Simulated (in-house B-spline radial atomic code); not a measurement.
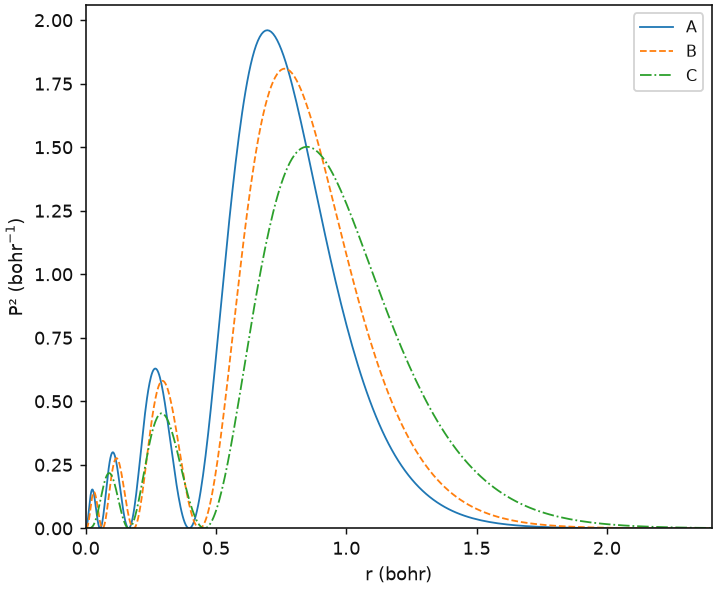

The Ac¹²⁺ ion in the configuration [Xe] 4f14 5d9 (open shells shared over both j by 2j + 1). Theory: Dirac-Hartree-Fock, average of configuration, Fermi nucleus, basis-set limit (computed with an in-house B-spline radial code).

The plot shows the radial probability densities P² (large components) of 5p3/2, 5p1/2 and 5d5/2.

Question: Which curve belongs to which orbital?

Answer: A is 5p1/2; B is 5p3/2; C is 5d5/2. 5p1/2: outer maximum at 0.697 bohr, ⟨r⟩ = 0.744 bohr, 3 nodes, eigenvalue −403.2 eV; 5p3/2: outer maximum at 0.763 bohr, ⟨r⟩ = 0.813 bohr, 3 nodes, eigenvalue −358.1 eV; 5d5/2: outer maximum at 0.850 bohr, ⟨r⟩ = 0.924 bohr, 2 nodes, eigenvalue −257.6 eV.

Timing: a run of the calculation behind this took 1.2 s on one thread (processor not recorded).
